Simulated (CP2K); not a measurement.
# C4H8 (1-butene): HF/STO-3G

Aim: the vertical singlet–triplet gap of C4H8 (1-butene) at HF/STO-3G, from 2 runs. 

Program for the calculation: CP2K 2026.2.

4 further runs of the same task are left out: 3 that didn't finish, 1 set aside as unsound or not needed.

### Step 1. The system as given

C4H8: 12 atoms, total charge 0, spin state singlet. SMILES: `C=CCC`. Geometry: relaxed at PBE0-D4/def2-TZVP. This is one conformer, not always the lowest.

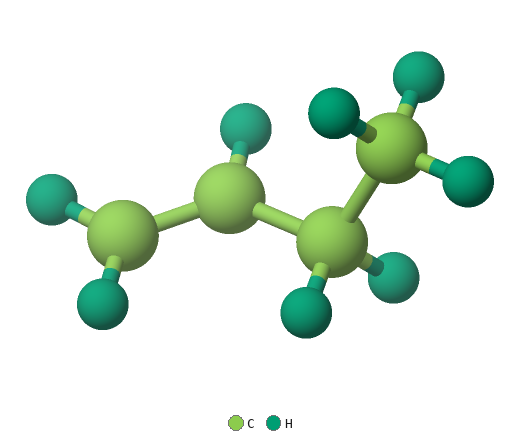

Viewed from a chosen angle; carbon green, hydrogen teal.

### Step 2. The energy at HF/STO-3G

run.inp

```
&force_eval
  method Quickstep
  &dft
    basis_set_file_name ./sto_3g.basis
    potential_file_name POTENTIAL
    &qs
      method GAPW
      eps_default 1.0E-10
    &end qs
    &mgrid
      cutoff 280
      rel_cutoff 50
      ngrids 4
    &end mgrid
    &poisson
      periodic NONE
      poisson_solver MULTIPOLE
    &end poisson
    &scf
      scf_guess ATOMIC
      eps_scf 1.0E-07
      max_scf 100
      added_mos 3
      &diagonalization
        algorithm STANDARD
      &end diagonalization
      &mixing
        method DIRECT_P_MIXING
        alpha 0.4
      &end mixing
    &end scf
    &xc
      &xc_functional NONE
      &end xc_functional
      &hf
        fraction 1
        &screening
          eps_schwarz 1.0E-10
        &end screening
        &memory
          max_memory 1050
        &end memory
      &end hf
    &end xc
    &print
      &moments
        periodic F
        reference COM
        max_moment 1
      &end moments
      &mo ON
        energies T
        occupation_numbers T
        ndigits 6
        &each
          qs_scf 0
        &end each
        add_last NUMERIC
      &end mo
      &lowdin ON
      &end lowdin
      &hirshfeld OFF
      &end hirshfeld
      &mo_molden ON
        ndigits 8
      &end mo_molden
    &end print
  &end dft
  &subsys
    &cell
      abc 9.8 12.3 9.7
      periodic NONE
    &end cell
    &coord
      C      4.853350     7.919200     5.624850
      C      5.283850     6.903900     4.889750
      C      4.510150     5.661700     4.598550
      C      5.214350     4.406000     5.100250
      H      3.863250     7.913400     6.071150
      H      5.469050     8.792500     5.806350
      H      6.286150     6.949300     4.464350
      H      3.513850     5.739400     5.044450
      H      4.363150     5.577300     3.514650
      H      6.209350     4.309600     4.657550
      H      5.336350     4.435200     6.185350
      H      4.647850     3.507500     4.845250
    &end coord
    &kind C
      basis_set STO-3G
      potential ALL
      lebedev_grid 194
      radial_grid 100
    &end kind
    &kind H
      basis_set STO-3G
      potential ALL
      lebedev_grid 194
      radial_grid 100
    &end kind
  &end subsys
&end force_eval

&global
  project run
  run_type ENERGY
  print_level MEDIUM
&end global
```

The run is started by

```bash
$ OMP_NUM_THREADS=1 cp2k.psmp run.inp > run.out
```

Log (excerpt; [...] marks lines left out):

```text
CP2K| version string:                                       CP2K version 2026.2
[...]
 GLOBAL| Method name                                                        CP2K
[...]
 GLOBAL| Run type                                                         ENERGY
[...]
 DFT| Spin restricted Kohn-Sham (RKS) calculation                            RKS
 DFT| Multiplicity                                                             1
[...]
 DFT| Charge                                                                   0
[...]
 QS| Method:                                                                GAPW
[...]
 QS| Density cutoff [a.u.]:                                                140.0
[...]
 QS| Relative density cutoff [a.u.]:                                        25.0
[...]
                             - Atoms:                                         12
[...]
                             - Spherical basis functions:                     28
[...]
 Number of electrons:                                                         32
[...]
     1 P_Mix/Diag. 0.40E+00    0.6     1.16052829      -153.5153986788 -1.54E+02
[...]
    15 DIIS/Diag.  0.13E-06    0.3     0.00000004      -154.2402167950 -3.13E-13
  *** SCF run converged in    15 steps ***
[...]
  Overlap energy of the core charge distribution:               0.00001257617650
  Self energy of the core charge distribution:               -127.73477814715999
  Core Hamiltonian energy:                                    -23.37244616811630
  Hartree energy:                                              53.86041779004341
  Exchange-correlation energy:                                  0.00000000000000
  Hartree-Fock Exchange energy:                               -23.63193596117627
[...]
                     Mulliken Population Analysis
 #  Atom  Element  Kind  Atomic population                           Net charge
       1     C        1          6.137975                             -0.137975
       2     C        1          6.048432                             -0.048432
       3     C        1          6.102689                             -0.102689
       4     C        1          6.170362                             -0.170362
       5     H        2          0.944469                              0.055531
       6     H        2          0.941388                              0.058612
       7     H        2          0.946335                              0.053665
       8     H        2          0.941372                              0.058628
       9     H        2          0.940890                              0.059110
      10     H        2          0.943190                              0.056810
      11     H        2          0.941422                              0.058578
      12     H        2          0.941475                              0.058525
[...]
  Dipole moment [Debye]
    X=  0.9231899E-02 Y= -0.2477081E+00 Z= -0.1143915E+00  Total=      0.2730017
 ENERGY| Total FORCE_EVAL ( QS ) energy [hartree]           -154.240216795044944
[...]
```

It took 5.7 s on 1 thread of Arm Neoverse V1, shared host; peak memory 0.56 GiB.

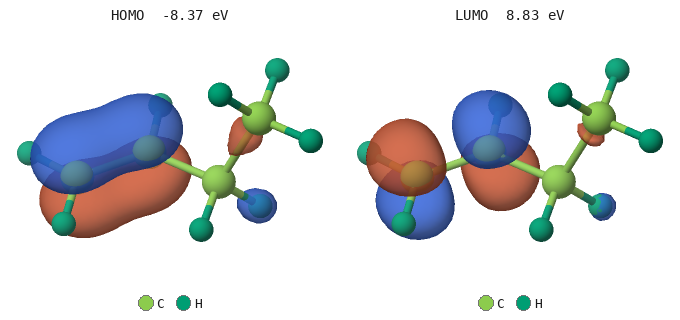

Frontier orbitals of this run, surfaces at ±0.2 Å^-3/2.

### Step 3. The triplet at the same level

mol.inp

```
&FORCE_EVAL
 METHOD QS
 &DFT
  BASIS_SET_FILE_NAME ./sto_3g.basis
  POTENTIAL_FILE_NAME POTENTIAL
  MULTIPLICITY 3
  LSD T
  ! Quickstep
  &QS
   METHOD GAPW
   EPS_DEFAULT 1.0E-10
  &END QS
  ! plane-wave cutoff in Ry
  &MGRID
   CUTOFF 280
   REL_CUTOFF 50
   NGRIDS 4
  &END MGRID
  ! cluster boundary conditions
  &POISSON
   PERIODIC NONE
   POISSON_SOLVER MULTIPOLE
  &END POISSON
  ! self-consistent field
  &SCF
   SCF_GUESS ATOMIC
   EPS_SCF 1.0E-06
   MAX_SCF 50
   &OT
    MINIMIZER DIIS
    PRECONDITIONER FULL_ALL
   &END OT
   &OUTER_SCF
    EPS_SCF 1.0E-06
    MAX_SCF 5
   &END OUTER_SCF
  &END SCF
  ! exchange and correlation
  &XC
   &XC_FUNCTIONAL NONE
   &END XC_FUNCTIONAL
   &HF
    FRACTION 1
    &SCREENING
     EPS_SCHWARZ 1.0E-10
    &END SCREENING
    &MEMORY
     MAX_MEMORY 1050
    &END MEMORY
   &END HF
  &END XC
  &PRINT
   &MOMENTS
    PERIODIC F
    REFERENCE COM
    MAX_MOMENT 1
   &END MOMENTS
   &MO_CUBES
    NLUMO 1
    NHOMO -1
    WRITE_CUBE F
   &END MO_CUBES
   &LOWDIN ON
   &END LOWDIN
   &HIRSHFELD OFF
   &END HIRSHFELD
   &MO_MOLDEN ON
    NDIGITS 8
    NLUMO 1
   &END MO_MOLDEN
  &END PRINT
 &END DFT
 ! structure
 &SUBSYS
  ! vacuum box
  &CELL
   ABC 9.8 12.3 9.7
   PERIODIC NONE
  &END CELL
  &COORD
   C     -0.102800     1.905000     0.560800
   C      0.327700     0.889700    -0.174300
   C     -0.446000    -0.352500    -0.465500
   C      0.258200    -1.608200     0.036200
   H     -1.092900     1.899200     1.007100
   H      0.512900     2.778300     0.742300
   H      1.330000     0.935100    -0.599700
   H     -1.442300    -0.274800    -0.019600
   H     -0.593000    -0.436900    -1.549400
   H      1.253200    -1.704600    -0.406500
   H      0.380200    -1.579000     1.121300
   H     -0.308300    -2.506700    -0.218800
  &END COORD
  &TOPOLOGY
   &CENTER_COORDINATES
   &END CENTER_COORDINATES
  &END TOPOLOGY
  &KIND C
   BASIS_SET STO-3G
   POTENTIAL ALL
   LEBEDEV_GRID 194
   RADIAL_GRID 100
  &END KIND
  &KIND H
   BASIS_SET STO-3G
   POTENTIAL ALL
   LEBEDEV_GRID 194
   RADIAL_GRID 100
  &END KIND
 &END SUBSYS
&END FORCE_EVAL

&GLOBAL
 PROJECT mol
 RUN_TYPE ENERGY
 PRINT_LEVEL MEDIUM
&END GLOBAL
```

The run is started by

```bash
$ OMP_NUM_THREADS=1 cp2k.psmp -i mol.inp > mol.out 2>&1
```

Log (excerpt; [...] marks lines left out):

```text
CP2K| version string:                                       CP2K version 2026.2
[...]
 GLOBAL| Method name                                                        CP2K
[...]
 GLOBAL| Run type                                                         ENERGY
[...]
 DFT| Spin unrestricted (spin-polarized) Kohn-Sham calculation               UKS
 DFT| Multiplicity                                                             3
[...]
 DFT| Charge                                                                   0
[...]
 QS| Method:                                                                GAPW
[...]
 QS| Density cutoff [a.u.]:                                                140.0
[...]
 QS| Relative density cutoff [a.u.]:                                        25.0
[...]
                             - Atoms:                                         12
[...]
                             - Spherical basis functions:                     28
[...]
 Number of electrons:                                                         17
[...]
     1 OT DIIS     0.15E+00    0.7     0.19594187      -145.2947238085 -1.45E+02
[...]
     8 OT DIIS     0.15E+00    0.5     0.00000054      -154.1066143835 -1.03E-09
  *** SCF run converged in     8 steps ***
[...]
  Overlap energy of the core charge distribution:               0.00001257617650
  Self energy of the core charge distribution:               -127.73477814715999
  Core Hamiltonian energy:                                    -22.89887864499082
  Hartree energy:                                              53.63098439746282
  Exchange-correlation energy:                                  0.00000000000000
  Hartree-Fock Exchange energy:                               -23.80224563353539
[...]
  Dipole moment [Debye]
    X= -0.9443421E-02 Y= -0.4350598E-01 Z= -0.1661216E-01  Total=      0.0475175
[...]
 HOMO - LUMO gap [eV] :   16.577203
 ENERGY| Total FORCE_EVAL ( QS ) energy [hartree]           -154.106614383535515
[...]
```

Run time: 30 s. Hardware: 1 thread of Arm Neoverse V1, shared host; peak memory 0.58 GiB.

### Step 4. Results

Level: HF/STO-3G.

| quantity | value |
| --- | --- |
| singlet: total energy | -154.24022 Eh |
| singlet: dipole moment | 0.27 D |
| singlet: HOMO energy | -8.37 eV |
| singlet: LUMO energy | 8.83 eV |
| singlet: HOMO–LUMO gap | 17.20 eV |
| triplet: total energy | -154.10661 Eh |
| triplet: dipole moment | 0.05 D |
| triplet: HOMO energy (highest over α and β) | -4.89 eV |
| triplet: LUMO energy (lowest over α and β) | 5.16 eV |
| triplet: ⟨S²⟩ | 2.022 |
| vertical energy of the triplet above the singlet | 3.636 eV |

What this shows: At this shape the triplet lies 3.64 eV (84 kcal/mol) above the singlet. In a minimal basis such a difference can be off by several eV, whatever the method.
